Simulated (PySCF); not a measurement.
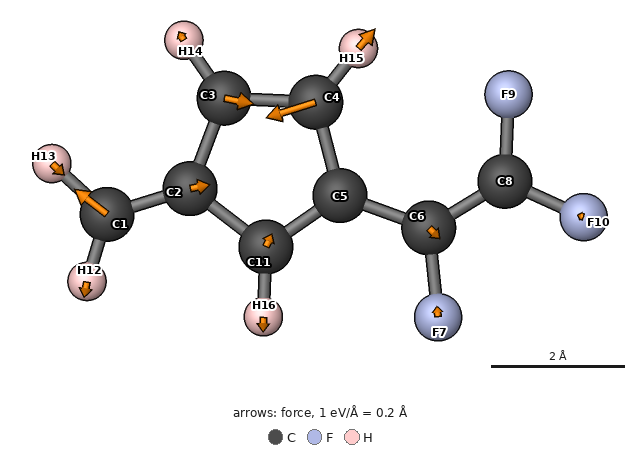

Starting geometry of C$_{8}$H$_{5}$F$_{3}$ with the computed forces as orange arrows. Style: ball-and-stick. Shown face on.

The start comes from GFN2-xTB. Its atoms were then displaced at random by about 0.01 Å.

Computed with PySCF 2.14.0, density-fitted response routines, PBE0-D3(BJ)/def2-SVP geometry optimisation, gas phase. 

> What follows when this structure is relaxed?

It isn't relaxed: the largest force vector, on C4, is 4.05 eV/Å. The final displacements follow the starting forces only in part (cosine between the two patterns 0.64). The energy falls by 0.246 eV in 12 geometry steps. H15 moves most after the best rigid fit: 0.048 Å. By element the largest moves are H 0.048 Å, C 0.039 Å, F 0.030 Å. Near-neighbour distances that change, for instance: C4–H15 1.039 → 1.088 Å, C1–H13 1.139 → 1.093 Å, C3–C4 1.395 → 1.351 Å, C11–H16 1.057 → 1.088 Å. Among the angles between lasting bonds that change: C4–C5–C6 124.5° → 127.1°, C2–C1–H12 123.8° → 121.3°, C5–C4–H15 126.8° → 124.7°.

The PBE0-D3(BJ)/def2-SVP geometry optimisation behind this (16 atoms in its input) took 6.2 min of wall time on one thread of Arm Neoverse N1, with a peak memory of 0.74 GiB. The host was shared, so the time is rough.
